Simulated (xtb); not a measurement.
# triplet SiP2H5Cl: levels of theory compared

Aim: a comparison of 3 runs (GFN2-xTB, GFN0-xTB, GFN1-xTB) of triplet SiP2H5Cl. 

Program for the calculation: xtb 6.7.1.

8 further runs of the same task are left out: 8 set aside as unsound or not needed.

## (1) The system as given

SiP2H5Cl has 9 atoms, charge 0, and is taken as a triplet. SMILES of the parent species: `P[SiH](P)Cl`. The shape is that of a GFN2-xTB optimisation. This is one conformer, not always the lowest. That shape belongs to the parent species and isn't relaxed for this state.

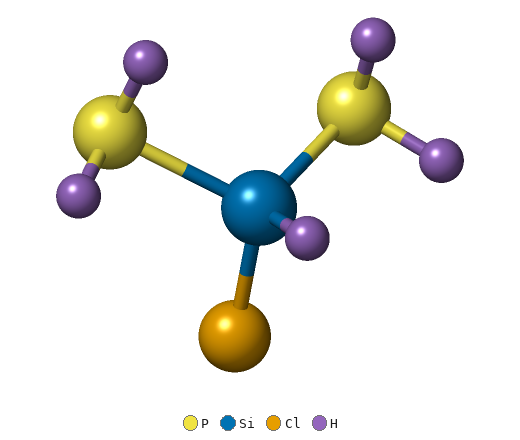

The structure, seen from a chosen angle (phosphorus yellow, silicon blue, chlorine amber, hydrogen purple).

## (2) Energy and gradient at GFN2-xTB (run 1)

Input file struc.tmol:

```
$coord
     -2.306769783069      2.811232172038     -1.159706025422  p
      0.400716424727     -0.470012681717     -0.904970943822  si
     -0.700049042868     -2.800876472875      2.488523641736  p
     -0.137950007098     -2.644879581287     -4.010414576203  cl
     -0.901191491573      4.096245936784     -2.952583686160  h
     -1.212334897992      4.122399746349      0.823070213581  h
      3.085809377946      0.253865807582     -0.968465741609  h
      1.474817856703     -4.253433355830      2.460026571777  h
      0.296932665962     -1.114541571043      4.224539443385  h
$end
```

Started as:

```console
xtb struc.tmol --chrg 0 --uhf 2 --gfn 2 --grad --json | tee struc.out
```

The program printed:

```text
* xtb version 6.7.1
[...]
          :  # basis functions                  45          :
[...]
          :  # electrons                        26          :
[...]
          :  Hamiltonian                  GFN2-xTB          :
[...]
          :  net charge                          0          :
          :  unpaired electrons                  2          :
[...]
   *** convergence criteria satisfied after 17 iterations ***
[...]
         ::                     SUMMARY                     ::
         :::::::::::::::::::::::::::::::::::::::::::::::::::::
         :: total energy             -13.738310118863 Eh    ::
         :: gradient norm              0.054149766974 Eh/a0 ::
         :: HOMO-LUMO gap              0.399744637877 eV    ::
         ::.................................................::
         :: SCC energy               -13.806127931615 Eh    ::
         :: -> isotropic ES            0.016255560195 Eh    ::
         :: -> anisotropic ES         -0.001593582988 Eh    ::
         :: -> anisotropic XC         -0.006047945014 Eh    ::
         :: -> dispersion             -0.007702955745 Eh    ::
         :: repulsion energy           0.067817812752 Eh    ::
         :: add. restraining           0.000000000000 Eh    ::
         :: total charge              -0.000000000008 e     ::
         :::::::::::::::::::::::::::::::::::::::::::::::::::::
[...]
        14        0.9996           -0.2379418              -6.4747 (HOMO)
        15        0.0004           -0.2232515              -6.0750 (LUMO)
[...]
          | TOTAL ENERGY              -13.738310118863 Eh   |
          | GRADIENT NORM               0.054149766974 Eh/α |
          | HOMO-LUMO GAP               0.399744637877 eV   |
           -------------------------------------------------
[...]
```

Standard error:

```text
normal termination of xtb
```

It took 0.034 s on 1 thread of Intel Xeon Platinum 8488C (Sapphire Rapids), shared host.

## (3) Energy and gradient at GFN0-xTB (run 2)

Input file .CHRG:

```
0
```

Input file .UHF:

```
2
```

Input file mol.coord:

```
$coord
     -2.306769783069      2.811232172038     -1.159706025422  p
      0.400716424727     -0.470012681717     -0.904970943822  si
     -0.700049042868     -2.800876472875      2.488523641736  p
     -0.137950007098     -2.644879581287     -4.010414576203  cl
     -0.901191491573      4.096245936784     -2.952583686160  h
     -1.212334897992      4.122399746349      0.823070213581  h
      3.085809377946      0.253865807582     -0.968465741609  h
      1.474817856703     -4.253433355830      2.460026571777  h
      0.296932665962     -1.114541571043      4.224539443385  h
$end
```

Started as:

```console
xtb mol.coord --json --grad --gfn 0 > xtb.out 2> xtb.err
```

The program printed:

```text
* xtb version 6.7.1
[...]
          :  # basis functions                  50          :
[...]
          :  # electrons                        26          :
[...]
 Zeroth order Hamiltonian       ...        0 min,  0.000 sec (  9.159%)
[...]
         ::                     SUMMARY                     ::
         :::::::::::::::::::::::::::::::::::::::::::::::::::::
         :: total energy             -13.611326789125 Eh    ::
         :: gradient norm              0.065241607711 Eh/a0 ::
         :: HOMO-LUMO gap              0.042241051047 eV    ::
         ::.................................................::
         :: H0 energy                -13.649991458619 Eh    ::
         :: repulsion energy           0.091337485581 Eh    ::
         :: electrostat energy        -0.049665283226 Eh    ::
         :: -> Gsolv                   0.000000000000 Eh    ::
         ::    -> Gsasa                0.000000000000 Eh    ::
         ::    -> Gshift               0.000000000000 Eh    ::
         :: dispersion energy         -0.003007532860 Eh    ::
         :: short-range corr.          0.000000000000 Eh    ::
         :: add. restraining           0.000000000000 Eh    ::
         :: total charge               0.000000000000 e     ::
         :::::::::::::::::::::::::::::::::::::::::::::::::::::
[...]
        14        0.6936           -0.2442320              -6.6459 (HOMO)
        15        0.3064           -0.2426797              -6.6037 (LUMO)
[...]
          | TOTAL ENERGY              -13.611326789125 Eh   |
          | GRADIENT NORM               0.065241607711 Eh/α |
          | HOMO-LUMO GAP               0.042241051047 eV   |
           -------------------------------------------------
[...]
```

Standard error:

```text
normal termination of xtb
```

Wall time 0.029 s (1 thread of Intel Xeon Platinum 8488C (Sapphire Rapids), shared host).

## (4) Energy and forces at GFN1-xTB (run 3)

.CHRG is that of step 3.

.UHF is that of step 3.

Input file in.coord:

```
$coord angs
    -1.2206900     1.4876400    -0.6136900  P
     0.2120500    -0.2487200    -0.4788900  Si
    -0.3704500    -1.4821600     1.3168700  P
    -0.0730000    -1.3996100    -2.1222200  Cl
    -0.4768900     2.1676400    -1.5624400  H
    -0.6415400     2.1814800     0.4355500  H
     1.6329400     0.1343400    -0.5124900  H
     0.7804400    -2.2508200     1.3017900  H
     0.1571300    -0.5897900     2.2355300  H
$end
```

Started as:

```console
xtb --grad --gfn1 -- in.coord | tee in.out
```

The program printed:

```text
* xtb version 6.7.1
[...]
          :  # basis functions                  50          :
[...]
          :  # electrons                        26          :
[...]
          :  Hamiltonian                  GFN1-xTB          :
[...]
          :  net charge                          0          :
          :  unpaired electrons                  2          :
[...]
   *** convergence criteria satisfied after 13 iterations ***
[...]
         ::                     SUMMARY                     ::
         :::::::::::::::::::::::::::::::::::::::::::::::::::::
         :: total energy             -13.968737268643 Eh    ::
         :: gradient norm              0.069031442340 Eh/a0 ::
         :: HOMO-LUMO gap              0.436283248740 eV    ::
         ::.................................................::
         :: SCC energy               -14.042149823558 Eh    ::
         :: -> electrostatic           0.001547678071 Eh    ::
         :: repulsion energy           0.077920161926 Eh    ::
         :: dispersion energy         -0.004507607011 Eh    ::
         :: halogen bond corr.         0.000000000000 Eh    ::
         :: add. restraining           0.000000000000 Eh    ::
         :: total charge              -0.000000000004 e     ::
         :::::::::::::::::::::::::::::::::::::::::::::::::::::
[...]
        14        0.9998           -0.1964659              -5.3461 (HOMO)
        15        0.0002           -0.1804327              -4.9098 (LUMO)
[...]
          | TOTAL ENERGY              -13.968737268643 Eh   |
          | GRADIENT NORM               0.069031442340 Eh/α |
          | HOMO-LUMO GAP               0.436283248740 eV   |
           -------------------------------------------------
[...]
```

Standard error:

```text
normal termination of xtb
```

It took 0.037 s on 1 thread of Intel Xeon Platinum 8488C (Sapphire Rapids), shared host.

## (5) All runs side by side

| run | level | energy (Eh) | dipole moment (D) | HOMO energy (eV) | LUMO energy (eV) | wall time |
| --- | --- | --- | --- | --- | --- | --- |
| 1 | GFN2-xTB | -13.738310 | 2.33 | -6.47 | -6.08 | 0.034 s |
| 2 | GFN0-xTB | -13.611327 | 2.35 | -6.65 | -6.60 | 0.029 s |
| 3 | GFN1-xTB | -13.968737 | 2.79 | -5.35 | -4.91 | 0.037 s |

## (6) Summary of results

| quantity | value |
| --- | --- |
| run 3: total energy | -13.96874 Eh |
| run 3: dipole moment | 2.79 D |
| run 3: HOMO energy (partly filled) | -5.35 eV |
| run 3: LUMO energy | -4.91 eV |
| run 3: dispersion energy | -11.83 kJ/mol |
| run 3: largest force on an atom | 1.711 eV/Å |

The dipole moment (its size) runs from 2.33 D (GFN2-xTB) to 2.79 D (GFN1-xTB). Force-field and semi-empirical energies have zeros of their own, so their totals don't compare. All runs together took 0.1 s, the longest 0.037 s.
